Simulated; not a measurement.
# RbH (model cell, started as layered BN type): the cell at rest

Task: relax RbH (model cell, started as layered BN type) tightly.

Calculated with an electronic-structure code; DFT PBEsol, scalar-relativistic, plane waves, PAW; PAW set soft_1.

The structure was built from a prototype and need not be the compound's stable phase.

## (1) The structure

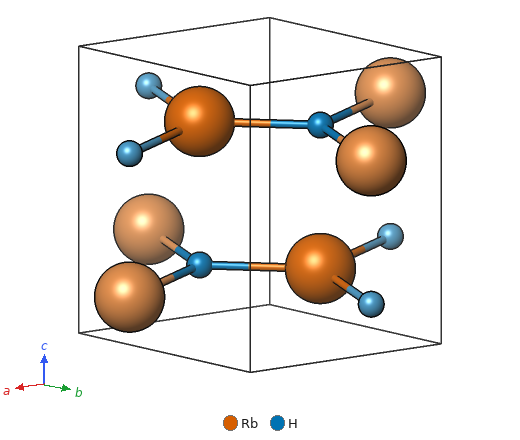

The starting structure, seen from a free direction (rubidium orange, hydrogen blue). Some periodic images of atoms are drawn too.

## (2) A coarse first look

A quick single point on a coarse mesh tells whether the cell has a gap and how far it is from rest, which sets the k mesh and smearing that follow.

input.yaml

```yaml
crystal:
  lattice:
    - [4.65298, 0.0, 0.0]
    - [-2.32649, 4.0296, 0.0]
    - [0.0, 0.0, 6.716]
  atoms:
    - { symbol: Rb, position: [0.333333, 0.666667, 0.25] }
    - { symbol: Rb, position: [0.666667, 0.333333, 0.75] }
    - { symbol: H, position: [0.666667, 0.333333, 0.25] }
    - { symbol: H, position: [0.333333, 0.666667, 0.75] }
kpoints:
  mp_grid: { grid: [6, 6, 4] }
hamiltonian:
  xc: pbesol
  pseudopotentials: { kind: paw, paw: { folder: soft_1 }, xc_functional: pbe }
scf:
  occupations: { method: gaussian, width: 0.1 }
output:
  forces: true
  stress: true
  eigenvalues: true
```

Run with:

```console
> dft run input.yaml --threads 4 --pin off --max-ram 10240MiB --backend cpu --events-out ev --progress --plain --runs-dir out
```

Numbers of over 12 decimals in the logs are rounded to 6 here.

What it wrote:

```text
[...]
P = ⅓ Tr σ = 0.5034 GPa (5.034 kbar)
--- Band table (eV; the first three rows and the last of 21) ---
  k-point 0: bands = [... 6 lower, -8.5750, -8.5750, -0.2455, 0.7319, 5.8704, 6.5305, 7.3469, 7.3469]
  k-point 1: bands = [... 6 lower, -8.5861, -8.5861, -0.0547, 0.6557, 5.6618, 6.2197, 7.2541, 7.2541]
  k-point 2: bands = [... 6 lower, -8.6129, -8.6129, 0.3575, 0.3575, 5.6850, 5.6850, 7.3134, 7.3134]
  k-point 20: bands = [... 6 lower, -8.6316, -8.6316, 1.3759, 1.3759, 5.4358, 5.4358, 5.4363, 5.4363]
[key lines of the parts left out:]
SCF converged after 7 iterations
Free energy (F): -6465.685380 eV
Fermi energy:    3.011581 eV
```

The job ended after 7.3 s (4 threads of Intel Xeon Platinum 8488C (Sapphire Rapids), shared host; peak memory 0.43 GiB).

Numbers from this step:

- pressure: 0.5034 GPa
- gap on the k-mesh: 3.273 eV
- volume per atom: 31.48 Å³
- direct gap on mesh: 3.357 eV

The coarse mesh shows a gap of 3.27 eV and a pressure of 0.5 GPa.

## (3) Bringing the structure to rest

Harmonic phonons are second derivatives at a point where the forces vanish, and they are wanted at zero stress, so atoms and cell are relaxed first.

Edit input.yaml of step 2 so:

```diff
@@ -16,3 +16,3 @@
 scf:
-  occupations: { method: gaussian, width: 0.1 }
+  occupations: { method: gaussian, width: 0.02 }
 output:
@@ -21 +21,6 @@
   eigenvalues: true
+relax:
+  adjacent_minimum: "off"
+  f_tol: 0.005
+  max_steps: 80
+  cell: { stress_tol: 0.05 }
```

What it wrote:

```text
[...]
Crystal: 4 atoms, lattice volume = 125.923 Å³
Basis set: ecut = 420 eV, 2489 PW (Γ), exchange–correlation on 64×64×90 points (8 copies of the dense FFT grid, shifted against one another)
Bands: 14, of which v1, the nominal top of the filled ones, is band 10 counted from 1 (9 counted from 0)
Symmetry: 24 space group operations
[...]
k-points: 21 of 144
[...]
SCF iter   1: F=—  HF=-6466.734487 eV  |F-HF|=—  |Δ(HF+E_count)|=         —  Δρ=3.82e-2  dr2=3.14e0  ethr=3.10e-3  ⟨swp⟩=7.7  Hψ=1844  notcnv=0
[...]
SCF iter   7: F=-6465.685380 eV  HF=-6465.685380 eV  |F-HF|=8.32e-8  |Δ(HF+E_count)|=   7.91e-7  Δρ=4.19e-6  dr2=2.63e-8  ethr=5.00e-10  ⟨swp⟩=8.0  Hψ=1846  notcnv=0
SCF 1 converged in 7 iterations: F = -6465.685380 eV  dr2 = 2.63e-8
[...]
relax step   1: F+E_penalty+E_count = -6465.68537999 eV  Δ(F+E_penalty+E_count) = +0.000e0 eV  max|allowed force component| = 1.480e-16 eV/Å  Δτ_max = 0.0000 Å  P = +0.503 GPa  Ω = 125.923 Å³  (7 SCF iters, dr2 threshold 1.00e-7 eV, accepted)
Crystal: 4 atoms, lattice volume = 128.295 Å³
Basis set: ecut = 420 eV, 2499 PW (Γ), exchange–correlation on 64×64×90 points (8 copies of the dense FFT grid, shifted against one another)
[...]
iter 1 solved again at ethr=2.51e-5 eV; its pass at ethr=3.10e-3 eV (dr2=5.02e-3 eV) is discarded
[...]
SCF iter   5: F=-6465.761861 eV  HF=-6465.761860 eV  |F-HF|=6.05e-7  |Δ(HF+E_count)|=   3.90e-6  Δρ=5.98e-6  dr2=1.04e-7  ethr=2.00e-9  ⟨swp⟩=7.7  Hψ=1637  notcnv=0
SCF 2 converged in 5 iterations: F = -6465.761861 eV  dr2 = 1.04e-7
relax step   2: F+E_penalty+E_count = -6465.76186064 eV  Δ(F+E_penalty+E_count) = -7.648e-2 eV  max|allowed force component| = 2.220e-16 eV/Å  Δτ_max = 0.0000 Å  P = -0.004 GPa  Ω = 128.295 Å³  energy of the carried Pulay correction = -2.844e-4 eV  (5 SCF iters, dr2 threshold 4.00e-7 eV, accepted)
Crystal: 4 atoms, lattice volume = 126.038 Å³
Basis set: ecut = 420 eV, 2415 PW (Γ), exchange–correlation on 64×64×90 points (8 copies of the dense FFT grid, shifted against one another)
[...]
SCF iter   5: F=-6465.816444 eV  HF=-6465.816444 eV  |F-HF|=1.25e-7  |Δ(HF+E_count)|=   2.94e-6  Δρ=4.23e-6  dr2=2.67e-8  ethr=2.00e-9  ⟨swp⟩=7.1  Hψ=1569  notcnv=0
SCF 3 converged in 5 iterations: F = -6465.816444 eV  dr2 = 2.67e-8
relax step   3: F+E_penalty+E_count = -6465.81644389 eV  Δ(F+E_penalty+E_count) = -5.458e-2 eV  max|allowed force component| = 4.072e-16 eV/Å  Δτ_max = 0.0000 Å  P = -0.040 GPa  Ω = 126.038 Å³  energy of the carried Pulay correction = -5.247e-5 eV  (5 SCF iters, dr2 threshold 4.00e-7 eV, accepted)
[...]
relax step   4: F+E_penalty+E_count = -6465.83380281 eV  Δ(F+E_penalty+E_count) = -1.736e-2 eV  max|allowed force component| = 1.064e-16 eV/Å  Δτ_max = 0.0000 Å  P = +0.190 GPa  Ω = 122.897 Å³  energy of the carried Pulay correction = +2.872e-4 eV  (5 SCF iters, dr2 threshold 4.00e-7 eV, accepted)
[...]
relax step   5: F+E_penalty+E_count = -6465.83494301 eV  Δ(F+E_penalty+E_count) = -1.140e-3 eV  max|allowed force component| = 1.064e-16 eV/Å  Δτ_max = 0.0000 Å  P = -0.036 GPa  Ω = 125.564 Å³  energy of the carried Pulay correction = -1.748e-5 eV  (5 SCF iters, dr2 threshold 2.10e-7 eV, accepted)
Basis set: ecut = 420 eV, 2473 PW (Γ), exchange–correlation on 72×72×80 points (8 copies of the dense FFT grid, shifted against one another)
[...]
SCF iter   7: F=-6465.836198 eV  HF=-6465.836198 eV  |F-HF|=9.09e-12  |Δ(HF+E_count)|=  1.03e-10  Δρ=2.86e-8  dr2=1.20e-12  ethr=1.00e-12  ⟨swp⟩=5.1  Hψ=1053  notcnv=0
SCF 6 converged in 7 iterations: F = -6465.836198 eV  dr2 = 1.20e-12
relax step   6: F+E_penalty+E_count = -6465.83619770 eV  Δ(F+E_penalty+E_count) = -1.255e-3 eV  max|allowed force component| = 1.619e-16 eV/Å  Δτ_max = 0.0000 Å  P = -0.027 GPa  Ω = 125.564 Å³  stress off target by 2.73e-2 GPa  SCF on the basis re-selected at this cell (its energy is not comparable with the rows above)  (7 SCF iters)
basis re-selected at this cell: Δ(F+E_penalty+E_count) = -1.255e-3 eV, ΔP = +0.009 GPa vs the last step (what re-selecting the basis moved, of the pressure what is left beyond the Pulay correction that the steps carried, after the strain that the cell walked since its last selection, with what the two solves' SCF thresholds leave and, on support functions, any second-order correction that the steps lacked; it is no measure of the basis error at this ecutwfc). The dense FFT grid was sized anew with the basis: this SCF ran on 36×36×40 points, the steps before it on 32×32×45, so part of this shift can come from that change (see relax.cell in the input reference). [rest of the remark cut]
SCF converged after 7 iterations
Free energy (F): -6465.836198 eV
[...]
Internal energy: -6465.836198 eV  (E = F + TS)
E sigma→0 (E₀):  -6465.836198 eV
Fermi energy:    2.960631 eV
[...]
--- Stress (GPa, compression-positive) ---
       -0.026910       0.000000       0.000000
       -0.000000      -0.026910       0.000000
        0.000000       0.000000      -0.027348
  P = ⅓ Tr σ = -0.0271 GPa (-0.271 kbar)
--- Band table (eV; the first three rows and the last of 21) ---
  k-point 0: bands = [... 6 lower, -8.6312, -8.5104, -0.2567, 0.8456, 6.4108, 6.9568, 6.9568, 7.0088]
  k-point 1: bands = [... 6 lower, -8.6542, -8.5966, 0.0474, 0.8799, 6.3802, 6.4367, 6.7456, 6.7456]
  k-point 2: bands = [... 6 lower, -8.7095, -8.7095, 0.6408, 0.6408, 6.1357, 6.1357, 6.7888, 6.7888]
  k-point 20: bands = [... 6 lower, -8.5526, -8.5526, 1.3846, 1.3846, 5.3665, 5.3665, 5.4926, 5.4926]
--- Relaxed structure (5 steps of the walk, 5 accepted, 1 SCFs on fresh bases) ---
  F+E_penalty+E_count = -6465.83619770 eV   max|allowed force component| = 1.619e-16 eV/Å   (the final SCF, on the basis selected at the relaxed cell)
  cell:  # Å, volume = 125.5639 Å³
    - [4.959908, 0, 0.0]
    - [-2.479954, 4.295406, 0.0]
    - [0.0, 0.0, 5.893688]
  atoms:
    - { symbol: Rb, position: [0.333333, 0.666667, 0.25] }
    - { symbol: Rb, position: [0.666667, 0.333333, 0.750000] }
    - { symbol: H, position: [0.666667, 0.333333, 0.25] }
    - { symbol: H, position: [0.333333, 0.666667, 0.750000] }
```

Run time: 3.1 s. Hardware: 4 threads; peak memory 0.47 GiB.

Step by step:

```
step  energy less that of the first step (eV)  largest force component (eV/Å)  pressure (GPa)  volume (Å³)
   1                                   0.0000                          0.0000            0.50       125.92
   2                                  -0.0765                          0.0000            0.00       128.30
   3                                  -0.1311                          0.0000           -0.04       126.04
   4                                  -0.1484                          0.0000            0.19       122.90
   5                                  -0.1496                          0.0000           -0.04       125.56
  6*                                  -0.1508                          0.0000           -0.03       125.56
```

Relaxation steps marked * repeat the geometry before them on a plane-wave basis chosen anew for their cell, so energy and pressure can jump there.

Forces are held to the 24 operations that the run works with; a distortion that breaks them can't arise in this run.

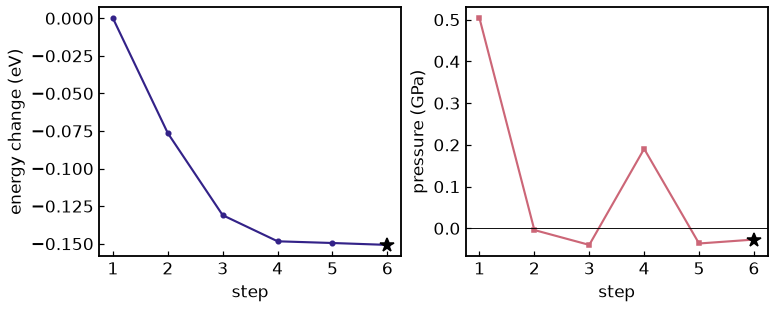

Energy and pressure along the relaxation. Stars mark steps on a basis chosen anew.

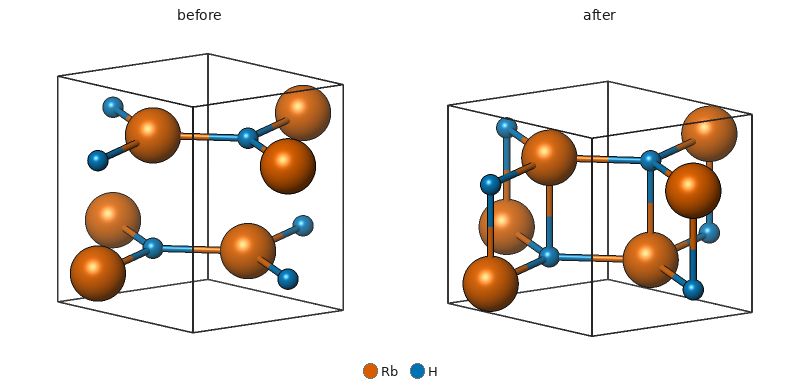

Before and after, at one scale.

```
     cell as run  before  after   change
           a (Å)   4.653  4.960   +6.6 %
           b (Å)   4.653  4.960   +6.6 %
           c (Å)   6.716  5.894  -12.2 %
volume (Å³/atom)   31.48  31.39   -0.3 %
```

Final coordinates:

```cif
data_structure
_symmetry_space_group_name_H-M 'P 1'
_symmetry_Int_Tables_number 1
_cell_length_a 4.9599
_cell_length_b 4.9599
_cell_length_c 5.8937
_cell_angle_alpha 90.000
_cell_angle_beta 90.000
_cell_angle_gamma 120.000
_cell_volume 125.56
loop_
_atom_site_label
_atom_site_type_symbol
_atom_site_fract_x
_atom_site_fract_y
_atom_site_fract_z
_atom_site_occupancy
Rb1 Rb 0.33333 0.66667 0.25000 1
Rb2 Rb 0.66667 0.33333 0.75000 1
H3 H 0.66667 0.33333 0.25000 1
H4 H 0.33333 0.66667 0.75000 1
```

Numbers from this step:

```
pressure           : -0.02706 GPa
gap on the k-mesh  : 3.152 eV
volume per atom    : 31.39 Å³
direct gap on mesh : 3.328 eV
```

In this step the volume went from 31.48 to 31.39 Å³/atom.

## (4) Relaxing to small forces for the phonons

Phonons need a cell at rest on their own settings, so the relaxation is repeated with tight tolerances on forces and stress, using the mesh and the filling of the phonon run that follows.

input.yaml, the sections that differ from step 3:

```yaml
crystal:
  lattice:
    - [4.9599076689, 0.0, 0.0]
    - [-2.4799538345, 4.2954060417, 0.0]
    - [0.0, 0.0, 5.8936875249]
  atoms:
    - { symbol: Rb, position: [0.3333333333, 0.6666666667, 0.25] }
    - { symbol: Rb, position: [0.6666666667, 0.3333333333, 0.75] }
    - { symbol: H, position: [0.6666666667, 0.3333333333, 0.25] }
    - { symbol: H, position: [0.3333333333, 0.6666666667, 0.75] }
scf:
  occupations: { method: fixed }
relax:
  adjacent_minimum: "off"
  f_tol: 0.001
  max_steps: 60
  cell: { stress_tol: 0.01 }
# kpoints, hamiltonian, output: as in step 3
```

What it wrote:

```text
[...]
Crystal: 4 atoms, lattice volume = 125.564 Å³
Basis set: ecut = 420 eV, 2473 PW (Γ), exchange–correlation on 72×72×80 points (8 copies of the dense FFT grid, shifted against one another)
Bands: 14, of which v1, the nominal top of the filled ones, is band 10 counted from 1 (9 counted from 0)
[... 1 set-up line as in the run before ...]
[...]
k-points: 21 of 144
[...]
--- Relaxed structure (3 steps of the walk, 3 accepted, 1 SCFs on fresh bases) ---
[...]
cell:  # Å, volume = 125.2194 Å³
    - [4.955156, 2.883986177253241e-11, 0.0]
    - [-2.477578, 4.291291, 0.0]
    - [0.0, 0.0, 5.888792]
  atoms:
    - { symbol: Rb, position: [0.333333, 0.666667, 0.25] }
    - { symbol: Rb, position: [0.666667, 0.333333, 0.750000] }
    - { symbol: H, position: [0.666667, 0.333333, 0.25] }
    - { symbol: H, position: [0.333333, 0.666667, 0.750000] }
[key lines of the parts left out:]
SCF converged after 5 iterations
Free energy (F): -6465.836228 eV
Fermi energy:    1.400555 eV
P = ⅓ Tr σ = -0.0002 GPa (-0.002 kbar)
```

The job ended after 1.8 s (4 threads; peak memory 0.45 GiB; 6 s of CPU time).

Little changed from the start: no atom moved by 0.005 Å and no cell edge by 0.1 %.

Numbers from this step:

* pressure: -1.92e-4 GPa
* volume per atom: 31.30 Å³
* direct gap on mesh: 3.329 eV

The forces vanish by symmetry and the pressure is 0.000 GPa, within the tolerances set. The cell now holds 31.30 Å³/atom.

## (5) Outcome

```yaml
space_group_after_relaxation_within_0p01_a: P6_3/mmc
lattice_constant_a: 4.955 Å
lattice_constant_b: 4.955 Å
lattice_constant_c: 5.889 Å
volume_per_atom: 31.3 Å³
gap_on_the_k_mesh: 3.15 eV
```

What this shows: The forces vanish by symmetry and the pressure is 0.000 GPa, within the tolerances set. The cell now holds 31.30 Å³/atom. The relaxation keeps the symmetry of its start, so it says nothing on stability against lower symmetry. The PAW files were made for PBE and serve the other functionals too. The starting cell was built on a prototype and not taken from a measurement, so the phase need not exist.

[Logs are printed without paths, hosts, clocks, repeated set-up lines and the standing remarks that a program may print on its own settings, such as how far it seeks lower states.]

[Hosts, paths, dates, database ids (printed as entryN), source tags and the programs' standing remarks are cut or masked in the printed files.]
